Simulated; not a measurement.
Molecular dynamics, with input and output: AlH₃OF₂ (part 1 of 3)

The run: molecular dynamics of AlH₃OF₂. Method and program: RHF/def2-SVP.

It belongs to a series of runs on one base structure; here: dynamics from the highest image of the converged band.

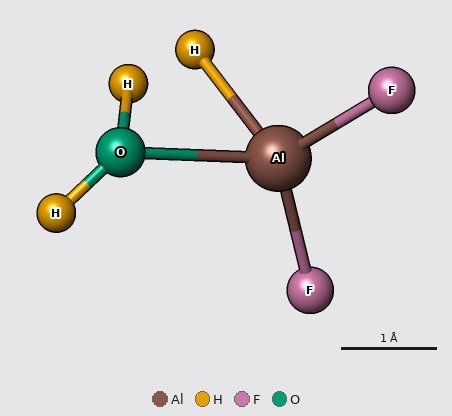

The input geometry (ball-and-stick view, seen on its broad side). Sticks mark near contacts. Bond lengths as drawn: Al–F 1.64 to 1.65 Å, Al–H 1.75 Å, Al–O 1.80 Å and H–O 0.95 to 1.24 Å.

Key numbers

- outcome: finished
- mean temperature over the second half: 1020 K
- trajectory: 200 steps, 100 fs
- ensemble: nve
- temperature in the input: 300.0 K
- time step: 0.5 fs
- potential energy (last step): −14075.5407 eV
- mean-field energy (last step): −14075.5407 eV
- largest force (length of the vector) (last step): 3.191 eV/Å
- hardware: 1 thread of Arm Neoverse V2, 24 GiB of memory available, shared host
- wall time: 2.2 min
- peak memory: 0.14 GiB

So short a trajectory is not equilibrated.

Input
```yaml
crystal:
  periodic: [false, false, false]
  atoms:
    - { symbol: Al, position_ang: [0.110572, -0.314879, -0.117998] }
    - { symbol: H, position_ang: [0.072476, 0.053623, 1.59403] }
    - { symbol: F, position_ang: [1.569838, 0.013779, -0.794409] }
    - { symbol: F, position_ang: [-1.252275, 0.195131, -0.886543] }
    - { symbol: O, position_ang: [-0.066419, -1.896213, 0.71591] }
    - { symbol: H, position_ang: [-0.69164, -2.606555, 0.673167] }
    - { symbol: H, position_ang: [-0.071253, -0.969985, 1.539843] }
basis:
  gaussian: { orbitals: def2-SVP }
hamiltonian:
  xc: hf
md:
  timestep: 0.5
  n_steps: 200
  ensemble: nve
  temperature: 300.0
  initial_velocities: maxwell_boltzmann
  seed: 9845
```

Run as:
```bash
dft run input.yaml --threads 1 --pin off --max-ram 2048MiB --backend cpu --events-out ev --progress --plain --runs-dir out
```

The program's output
```
Engine: dft, aarch64-unknown-linux-gnu
Functional definition: HF
  exchange = exact_x
  correlation = 0
747 factors; integrals over basis functions are off by at most 3.2e-4 eV
mean field evaluation 1: about -14070.8556 eV, gradient 4.6e1 eV
mean field evaluation 2: about -14070.8887 eV, gradient 4.6e1 eV
mean field evaluation 4: about -14074.7142 eV, gradient 2.0e0 eV
mean field evaluation 8: about -14074.7415 eV, gradient 2.1e-1 eV
mean field -14074.74155820 eV, -517.2372120614 hartree, gradient 4.5e-5 eV, S^2 0.000000; 0 other end points of the search recorded, 0 dependent functions left out
the calculation of the forces begins
reference -14074.74155820 eV, -517.2372120614 hartree; 21, 21 occupied and 54, 54 virtual orbitals, 747 factors
md step     0: t =     0.00 fs  T =   300.0 K  F+E_penalty+E_count = -14074.74155820 eV  E_kin = 0.193890 eV  conserved = -14074.54766820 eV  (34 SCF iters)
these checks for a lower state are left out or cut short: starts, cluster_reference, orbital_swaps, neighbouring_geometries, increment
747 factors; integrals over basis functions are off by at most 3.2e-4 eV
mean field evaluation 16: about -14074.7426 eV, gradient 3.3e-4 eV
mean field -14074.74262485 eV, -517.2372512601 hartree, gradient 6.4e-5 eV, S^2 0.000000; 0 other end points of the search recorded, 0 dependent functions left out
the calculation of the forces begins
reference -14074.74262485 eV, -517.2372512601 hartree; 21, 21 occupied and 54, 54 virtual orbitals, 747 factors
md step     1: t =     0.50 fs  T =   301.7 K  F+E_penalty+E_count = -14074.74262485 eV  E_kin = 0.195010 eV  conserved = -14074.54761496 eV  (33 SCF iters)
[... from here on the SCF iterations and repeated set-up lines of each step are left out, up to the last step ...]
md step     2: t =     1.00 fs  T =   307.0 K  F+E_penalty+E_count = -14074.74594137 eV  E_kin = 0.198405 eV  conserved = -14074.54753635 eV  (32 SCF iters)
md step     3: t =     1.50 fs  T =   317.6 K  F+E_penalty+E_count = -14074.75270783 eV  E_kin = 0.205269 eV  conserved = -14074.54743841 eV  (32 SCF iters)
md step     4: t =     2.00 fs  T =   336.0 K  F+E_penalty+E_count = -14074.76452188 eV  E_kin = 0.217187 eV  conserved = -14074.54733511 eV  (32 SCF iters)
md step     5: t =     2.50 fs  T =   365.1 K  F+E_penalty+E_count = -14074.78318701 eV  E_kin = 0.235935 eV  conserved = -14074.54725186 eV  (31 SCF iters)
md step     6: t =     3.00 fs  T =   407.1 K  F+E_penalty+E_count = -14074.81036227 eV  E_kin = 0.263131 eV  conserved = -14074.54723114 eV  (31 SCF iters)
md step     7: t =     3.50 fs  T =   463.6 K  F+E_penalty+E_count = -14074.84697677 eV  E_kin = 0.299642 eV  conserved = -14074.54733479 eV  (32 SCF iters)
md step     8: t =     4.00 fs  T =   533.4 K  F+E_penalty+E_count = -14074.89238964 eV  E_kin = 0.344761 eV  conserved = -14074.54762824 eV  (31 SCF iters)
md step     9: t =     4.50 fs  T =   611.8 K  F+E_penalty+E_count = -14074.94354387 eV  E_kin = 0.395419 eV  conserved = -14074.54812442 eV  (31 SCF iters)
md step    10: t =     5.00 fs  T =   690.5 K  F+E_penalty+E_count = -14074.99492854 eV  E_kin = 0.446245 eV  conserved = -14074.54868340 eV  (31 SCF iters)
md step    11: t =     5.50 fs  T =   760.9 K  F+E_penalty+E_count = -14075.04069834 eV  E_kin = 0.491746 eV  conserved = -14074.54895280 eV  (31 SCF iters)
md step    12: t =     6.00 fs  T =   821.5 K  F+E_penalty+E_count = -14075.07950925 eV  E_kin = 0.530945 eV  conserved = -14074.54856435 eV  (31 SCF iters)
md step    13: t =     6.50 fs  T =   884.0 K  F+E_penalty+E_count = -14075.11897565 eV  E_kin = 0.571308 eV  conserved = -14074.54766775 eV  (31 SCF iters)
md step    14: t =     7.00 fs  T =   967.7 K  F+E_penalty+E_count = -14075.17259938 eV  E_kin = 0.625402 eV  conserved = -14074.54719690 eV  (31 SCF iters)
md step    15: t =     7.50 fs  T =  1081.0 K  F+E_penalty+E_count = -14075.24664099 eV  E_kin = 0.698638 eV  conserved = -14074.54800295 eV  (31 SCF iters)
md step    16: t =     8.00 fs  T =  1206.0 K  F+E_penalty+E_count = -14075.32911803 eV  E_kin = 0.779436 eV  conserved = -14074.54968215 eV  (30 SCF iters)
md step    17: t =     8.50 fs  T =  1307.3 K  F+E_penalty+E_count = -14075.39589650 eV  E_kin = 0.844933 eV  conserved = -14074.55096353 eV  (31 SCF iters)
md step    18: t =     9.00 fs  T =  1357.6 K  F+E_penalty+E_count = -14075.42853447 eV  E_kin = 0.877444 eV  conserved = -14074.55109054 eV  (31 SCF iters)
md step    19: t =     9.50 fs  T =  1354.2 K  F+E_penalty+E_count = -14075.42545588 eV  E_kin = 0.875197 eV  conserved = -14074.55025871 eV  (31 SCF iters)
md step    20: t =    10.00 fs  T =  1316.2 K  F+E_penalty+E_count = -14075.39970769 eV  E_kin = 0.850642 eV  conserved = -14074.54906546 eV  (32 SCF iters)
md step    21: t =    10.50 fs  T =  1272.3 K  F+E_penalty+E_count = -14075.37027745 eV  E_kin = 0.822283 eV  conserved = -14074.54799465 eV  (53 SCF iters)
md step    22: t =    11.00 fs  T =  1249.0 K  F+E_penalty+E_count = -14075.35451470 eV  E_kin = 0.807222 eV  conserved = -14074.54729292 eV  (31 SCF iters)
md step    23: t =    11.50 fs  T =  1263.9 K  F+E_penalty+E_count = -14075.36391499 eV  E_kin = 0.816856 eV  conserved = -14074.54705945 eV  (32 SCF iters)
md step    24: t =    12.00 fs  T =  1322.8 K  F+E_penalty+E_count = -14075.40227124 eV  E_kin = 0.854931 eV  conserved = -14074.54734000 eV  (31 SCF iters)
md step    25: t =    12.50 fs  T =  1418.5 K  F+E_penalty+E_count = -14075.46492280 eV  E_kin = 0.916785 eV  conserved = -14074.54813814 eV  (32 SCF iters)
md step    26: t =    13.00 fs  T =  1531.3 K  F+E_penalty+E_count = -14075.53899278 eV  E_kin = 0.989670 eV  conserved = -14074.54932283 eV  (32 SCF iters)
md step    27: t =    13.50 fs  T =  1633.2 K  F+E_penalty+E_count = -14075.60601262 eV  E_kin = 1.055552 eV  conserved = -14074.55046087 eV  (31 SCF iters)
md step    28: t =    14.00 fs  T =  1699.5 K  F+E_penalty+E_count = -14075.64914923 eV  E_kin = 1.098374 eV  conserved = -14074.55077568 eV  (31 SCF iters)
md step    29: t =    14.50 fs  T =  1725.6 K  F+E_penalty+E_count = -14075.66490799 eV  E_kin = 1.115278 eV  conserved = -14074.54963013 eV  (31 SCF iters)
md step    30: t =    15.00 fs  T =  1738.9 K  F+E_penalty+E_count = -14075.67140862 eV  E_kin = 1.123827 eV  conserved = -14074.54758150 eV  (30 SCF iters)
md step    31: t =    15.50 fs  T =  1782.7 K  F+E_penalty+E_count = -14075.69875139 eV  E_kin = 1.152166 eV  conserved = -14074.54658498 eV  (31 SCF iters)
md step    32: t =    16.00 fs  T =  1876.8 K  F+E_penalty+E_count = -14075.76088099 eV  E_kin = 1.212968 eV  conserved = -14074.54791335 eV  (31 SCF iters)
md step    33: t =    16.50 fs  T =  1992.5 K  F+E_penalty+E_count = -14075.83809949 eV  E_kin = 1.287732 eV  conserved = -14074.55036739 eV  (31 SCF iters)
md step    34: t =    17.00 fs  T =  2076.1 K  F+E_penalty+E_count = -14075.89365496 eV  E_kin = 1.341801 eV  conserved = -14074.55185437 eV  (31 SCF iters)
md step    35: t =    17.50 fs  T =  2092.1 K  F+E_penalty+E_count = -14075.90376810 eV  E_kin = 1.352123 eV  conserved = -14074.55164520 eV  (31 SCF iters)
md step    36: t =    18.00 fs  T =  2041.5 K  F+E_penalty+E_count = -14075.86977181 eV  E_kin = 1.319420 eV  conserved = -14074.55035186 eV  (31 SCF iters)
md step    37: t =    18.50 fs  T =  1951.9 K  F+E_penalty+E_count = -14075.81037663 eV  E_kin = 1.261540 eV  conserved = -14074.54883636 eV  (32 SCF iters)
md step    38: t =    19.00 fs  T =  1858.5 K  F+E_penalty+E_count = -14075.74879364 eV  E_kin = 1.201152 eV  conserved = -14074.54764128 eV  (31 SCF iters)
md step    39: t =    19.50 fs  T =  1790.0 K  F+E_penalty+E_count = -14075.70383865 eV  E_kin = 1.156846 eV  conserved = -14074.54699223 eV  (31 SCF iters)
md step    40: t =    20.00 fs  T =  1762.1 K  F+E_penalty+E_count = -14075.68581358 eV  E_kin = 1.138857 eV  conserved = -14074.54695632 eV  (33 SCF iters)
md step    41: t =    20.50 fs  T =  1775.7 K  F+E_penalty+E_count = -14075.69515094 eV  E_kin = 1.147623 eV  conserved = -14074.54752820 eV  (36 SCF iters)
md step    42: t =    21.00 fs  T =  1816.5 K  F+E_penalty+E_count = -14075.72258559 eV  E_kin = 1.173990 eV  conserved = -14074.54859559 eV  (36 SCF iters)
md step    43: t =    21.50 fs  T =  1859.2 K  F+E_penalty+E_count = -14075.75138729 eV  E_kin = 1.201598 eV  conserved = -14074.54978939 eV  (36 SCF iters)
md step    44: t =    22.00 fs  T =  1877.3 K  F+E_penalty+E_count = -14075.76365389 eV  E_kin = 1.213279 eV  conserved = -14074.55037484 eV  (37 SCF iters)
md step    45: t =    22.50 fs  T =  1860.0 K  F+E_penalty+E_count = -14075.75165235 eV  E_kin = 1.202093 eV  conserved = -14074.54955889 eV  (36 SCF iters)
md step    46: t =    23.00 fs  T =  1827.6 K  F+E_penalty+E_count = -14075.72870153 eV  E_kin = 1.181198 eV  conserved = -14074.54750309 eV  (36 SCF iters)
md step    47: t =    23.50 fs  T =  1824.5 K  F+E_penalty+E_count = -14075.72517194 eV  E_kin = 1.179179 eV  conserved = -14074.54599278 eV  (36 SCF iters)
md step    48: t =    24.00 fs  T =  1880.9 K  F+E_penalty+E_count = -14075.76244579 eV  E_kin = 1.215635 eV  conserved = -14074.54681037 eV  (35 SCF iters)
md step    49: t =    24.50 fs  T =  1979.4 K  F+E_penalty+E_count = -14075.82857853 eV  E_kin = 1.279263 eV  conserved = -14074.54931582 eV  (35 SCF iters)
md step    50: t =    25.00 fs  T =  2067.0 K  F+E_penalty+E_count = -14075.88718530 eV  E_kin = 1.335882 eV  conserved = -14074.55130350 eV  (35 SCF iters)
md step    51: t =    25.50 fs  T =  2099.2 K  F+E_penalty+E_count = -14075.90834440 eV  E_kin = 1.356704 eV  conserved = -14074.55164002 eV  (35 SCF iters)
md step    52: t =    26.00 fs  T =  2066.1 K  F+E_penalty+E_count = -14075.88607183 eV  E_kin = 1.335323 eV  conserved = -14074.55074906 eV  (35 SCF iters)
md step    53: t =    26.50 fs  T =  1986.8 K  F+E_penalty+E_count = -14075.83353579 eV  E_kin = 1.284050 eV  conserved = -14074.54948541 eV  (35 SCF iters)
md step    54: t =    27.00 fs  T =  1891.1 K  F+E_penalty+E_count = -14075.77059381 eV  E_kin = 1.222199 eV  conserved = -14074.54839482 eV  (34 SCF iters)
md step    55: t =    27.50 fs  T =  1806.1 K  F+E_penalty+E_count = -14075.71495165 eV  E_kin = 1.167265 eV  conserved = -14074.54768660 eV  (36 SCF iters)
md step    56: t =    28.00 fs  T =  1749.7 K  F+E_penalty+E_count = -14075.67827444 eV  E_kin = 1.130837 eV  conserved = -14074.54743757 eV  (37 SCF iters)
md step    57: t =    28.50 fs  T =  1728.2 K  F+E_penalty+E_count = -14075.66465058 eV  E_kin = 1.116942 eV  conserved = -14074.54770837 eV  (37 SCF iters)
md step    58: t =    29.00 fs  T =  1734.7 K  F+E_penalty+E_count = -14075.66968380 eV  E_kin = 1.121165 eV  conserved = -14074.54851894 eV  (36 SCF iters)
md step    59: t =    29.50 fs  T =  1749.9 K  F+E_penalty+E_count = -14075.68062467 eV  E_kin = 1.130933 eV  conserved = -14074.54969151 eV  (36 SCF iters)
md step    60: t =    30.00 fs  T =  1747.1 K  F+E_penalty+E_count = -14075.67982427 eV  E_kin = 1.129166 eV  conserved = -14074.55065784 eV  (35 SCF iters)
md step    61: t =    30.50 fs  T =  1707.3 K  F+E_penalty+E_count = -14075.65397775 eV  E_kin = 1.103459 eV  conserved = -14074.55051849 eV  (35 SCF iters)
md step    62: t =    31.00 fs  T =  1637.8 K  F+E_penalty+E_count = -14075.60732372 eV  E_kin = 1.058533 eV  conserved = -14074.54879112 eV  (36 SCF iters)
md step    63: t =    31.50 fs  T =  1579.2 K  F+E_penalty+E_count = -14075.56716888 eV  E_kin = 1.020621 eV  conserved = -14074.54654827 eV  (36 SCF iters)
md step    64: t =    32.00 fs  T =  1579.4 K  F+E_penalty+E_count = -14075.56677456 eV  E_kin = 1.020765 eV  conserved = -14074.54600987 eV  (37 SCF iters)
md step    65: t =    32.50 fs  T =  1649.0 K  F+E_penalty+E_count = -14075.61367154 eV  E_kin = 1.065761 eV  conserved = -14074.54791030 eV  (36 SCF iters)
md step    66: t =    33.00 fs  T =  1746.9 K  F+E_penalty+E_count = -14075.67948330 eV  E_kin = 1.129028 eV  conserved = -14074.55045508 eV  (35 SCF iters)
md step    67: t =    33.50 fs  T =  1815.4 K  F+E_penalty+E_count = -14075.72497817 eV  E_kin = 1.173291 eV  conserved = -14074.55168694 eV  (35 SCF iters)
md step    68: t =    34.00 fs  T =  1822.3 K  F+E_penalty+E_count = -14075.72907584 eV  E_kin = 1.177782 eV  conserved = -14074.55129384 eV  (35 SCF iters)
md step    69: t =    34.50 fs  T =  1772.2 K  F+E_penalty+E_count = -14075.69540127 eV  E_kin = 1.145365 eV  conserved = -14074.55003668 eV  (36 SCF iters)
md step    70: t =    35.00 fs  T =  1691.7 K  F+E_penalty+E_count = -14075.64205579 eV  E_kin = 1.093359 eV  conserved = -14074.54869629 eV  (35 SCF iters)
md step    71: t =    35.50 fs  T =  1612.1 K  F+E_penalty+E_count = -14075.58959727 eV  E_kin = 1.041889 eV  conserved = -14074.54770841 eV  (37 SCF iters)
md step    72: t =    36.00 fs  T =  1557.1 K  F+E_penalty+E_count = -14075.55362089 eV  E_kin = 1.006362 eV  conserved = -14074.54725881 eV  (37 SCF iters)
md step    73: t =    36.50 fs  T =  1537.8 K  F+E_penalty+E_count = -14075.54128507 eV  E_kin = 0.993857 eV  conserved = -14074.54742763 eV  (35 SCF iters)
md step    74: t =    37.00 fs  T =  1549.8 K  F+E_penalty+E_count = -14075.54988221 eV  E_kin = 1.001631 eV  conserved = -14074.54825150 eV  (37 SCF iters)
md step    75: t =    37.50 fs  T =  1574.0 K  F+E_penalty+E_count = -14075.56682382 eV  E_kin = 1.017308 eV  conserved = -14074.54951556 eV  (37 SCF iters)
md step    76: t =    38.00 fs  T =  1581.7 K  F+E_penalty+E_count = -14075.57294692 eV  E_kin = 1.022225 eV  conserved = -14074.55072164 eV  (37 SCF iters)
md step    77: t =    38.50 fs  T =  1547.6 K  F+E_penalty+E_count = -14075.55112904 eV  E_kin = 1.000186 eV  conserved = -14074.55094276 eV  (35 SCF iters)
md step    78: t =    39.00 fs  T =  1471.1 K  F+E_penalty+E_count = -14075.50022047 eV  E_kin = 0.950757 eV  conserved = -14074.54946375 eV  (36 SCF iters)
md step    79: t =    39.50 fs  T =  1388.0 K  F+E_penalty+E_count = -14075.44410756 eV  E_kin = 0.897052 eV  conserved = -14074.54705517 eV  (36 SCF iters)
md step    80: t =    40.00 fs  T =  1350.2 K  F+E_penalty+E_count = -14075.41866300 eV  E_kin = 0.872635 eV  conserved = -14074.54602850 eV  (36 SCF iters)
md step    81: t =    40.50 fs  T =  1378.8 K  F+E_penalty+E_count = -14075.43866658 eV  E_kin = 0.891099 eV  conserved = -14074.54756710 eV  (36 SCF iters)
md step    82: t =    41.00 fs  T =  1441.5 K  F+E_penalty+E_count = -14075.48163095 eV  E_kin = 0.931612 eV  conserved = -14074.55001864 eV  (35 SCF iters)
md step    83: t =    41.50 fs  T =  1484.5 K  F+E_penalty+E_count = -14075.51064157 eV  E_kin = 0.959404 eV  conserved = -14074.55123793 eV  (35 SCF iters)
md step    84: t =    42.00 fs  T =  1477.1 K  F+E_penalty+E_count = -14075.50550706 eV  E_kin = 0.954638 eV  conserved = -14074.55086912 eV  (36 SCF iters)
md step    85: t =    42.50 fs  T =  1423.7 K  F+E_penalty+E_count = -14075.46992838 eV  E_kin = 0.920168 eV  conserved = -14074.54976038 eV  (36 SCF iters)
md step    86: t =    43.00 fs  T =  1348.5 K  F+E_penalty+E_count = -14075.42017354 eV  E_kin = 0.871510 eV  conserved = -14074.54866388 eV  (36 SCF iters)
md step    87: t =    43.50 fs  T =  1277.4 K  F+E_penalty+E_count = -14075.37345895 eV  E_kin = 0.825590 eV  conserved = -14074.54786866 eV  (35 SCF iters)
md step    88: t =    44.00 fs  T =  1230.4 K  F+E_penalty+E_count = -14075.34266083 eV  E_kin = 0.795221 eV  conserved = -14074.54744015 eV  (36 SCF iters)
md step    89: t =    44.50 fs  T =  1218.0 K  F+E_penalty+E_count = -14075.33466113 eV  E_kin = 0.787210 eV  conserved = -14074.54745131 eV  (36 SCF iters)
md step    90: t =    45.00 fs  T =  1239.5 K  F+E_penalty+E_count = -14075.34907413 eV  E_kin = 0.801080 eV  conserved = -14074.54799394 eV  (36 SCF iters)
md step    91: t =    45.50 fs  T =  1281.2 K  F+E_penalty+E_count = -14075.37709424 eV  E_kin = 0.828067 eV  conserved = -14074.54902758 eV  (36 SCF iters)
md step    92: t =    46.00 fs  T =  1319.0 K  F+E_penalty+E_count = -14075.40263429 eV  E_kin = 0.852451 eV  conserved = -14074.55018354 eV  (35 SCF iters)
md step    93: t =    46.50 fs  T =  1327.1 K  F+E_penalty+E_count = -14075.40849035 eV  E_kin = 0.857708 eV  conserved = -14074.55078236 eV  (34 SCF iters)
md step    94: t =    47.00 fs  T =  1295.0 K  F+E_penalty+E_count = -14075.38709080 eV  E_kin = 0.836987 eV  conserved = -14074.55010347 eV  (35 SCF iters)
md step    95: t =    47.50 fs  T =  1238.8 K  F+E_penalty+E_count = -14075.34921723 eV  E_kin = 0.800656 eV  conserved = -14074.54856170 eV  (36 SCF iters)
md step    96: t =    48.00 fs  T =  1191.3 K  F+E_penalty+E_count = -14075.31755443 eV  E_kin = 0.769934 eV  conserved = -14074.54762023 eV  (36 SCF iters)
md step    97: t =    48.50 fs  T =  1172.2 K  F+E_penalty+E_count = -14075.30581690 eV  E_kin = 0.757594 eV  conserved = -14074.54822266 eV  (36 SCF iters)
md step    98: t =    49.00 fs  T =  1169.7 K  F+E_penalty+E_count = -14075.30556161 eV  E_kin = 0.756004 eV  conserved = -14074.54955743 eV  (34 SCF iters)
md step    99: t =    49.50 fs  T =  1155.4 K  F+E_penalty+E_count = -14075.29703267 eV  E_kin = 0.746755 eV  conserved = -14074.55027777 eV  (35 SCF iters)
md step   100: t =    50.00 fs  T =  1111.4 K  F+E_penalty+E_count = -14075.26834566 eV  E_kin = 0.718319 eV  conserved = -14074.55002642 eV  (35 SCF iters)
md step   101: t =    50.50 fs  T =  1040.7 K  F+E_penalty+E_count = -14075.22186470 eV  E_kin = 0.672605 eV  conserved = -14074.54926008 eV  (35 SCF iters)
md step   102: t =    51.00 fs  T =   959.4 K  F+E_penalty+E_count = -14075.16848856 eV  E_kin = 0.620045 eV  conserved = -14074.54844404 eV  (37 SCF iters)
md step   103: t =    51.50 fs  T =   886.4 K  F+E_penalty+E_count = -14075.12069868 eV  E_kin = 0.572912 eV  conserved = -14074.54778680 eV  (37 SCF iters)
md step   104: t =    52.00 fs  T =   837.8 K  F+E_penalty+E_count = -14075.08887795 eV  E_kin = 0.541488 eV  conserved = -14074.54739043 eV  (37 SCF iters)
md step   105: t =    52.50 fs  T =   823.0 K  F+E_penalty+E_count = -14075.07931448 eV  E_kin = 0.531934 eV  conserved = -14074.54738051 eV  (36 SCF iters)
```
